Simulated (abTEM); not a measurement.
# SiC along [001]: contrast against defocus

SiC in the hexagonal space group P6₃mc; a = 3.099 Å and c = 5.082 Å. Simulated picture (abTEM, multislice) for a parallel beam of 100 keV electrons through 20 Å of crystal, with a spherical aberration of −8.0 µm and a 35 mrad aperture. Underfocus counts as positive. On the right, the intensity at the marked columns in five pictures at separate settings of the focus.

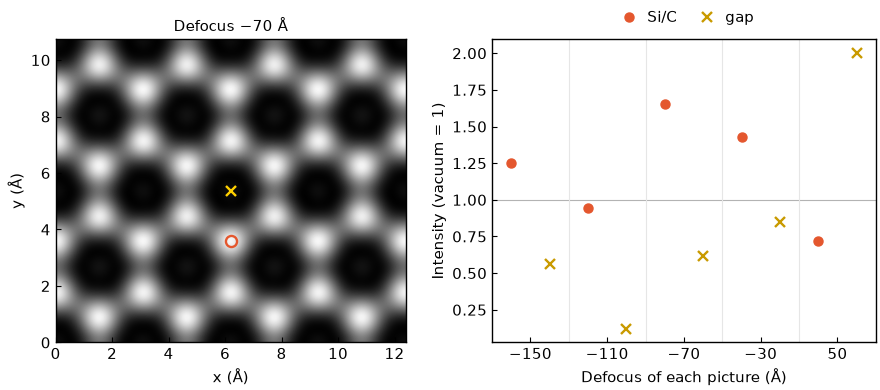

The Si/C column is dark at a defocus of 50 Å (0.72 of the vacuum level) and bright at −70 Å (1.65). Whether atoms look dark or bright is a matter of focus, which is why such pictures are read beside a simulation. In the picture shown, the darkest of these places is the gap between the columns (0.62) and the brightest the Si/C column (1.65).

The run (abTEM, HRTEM image, SiC) took 7.3 s on 1 thread of Arm Neoverse N1, shared host.
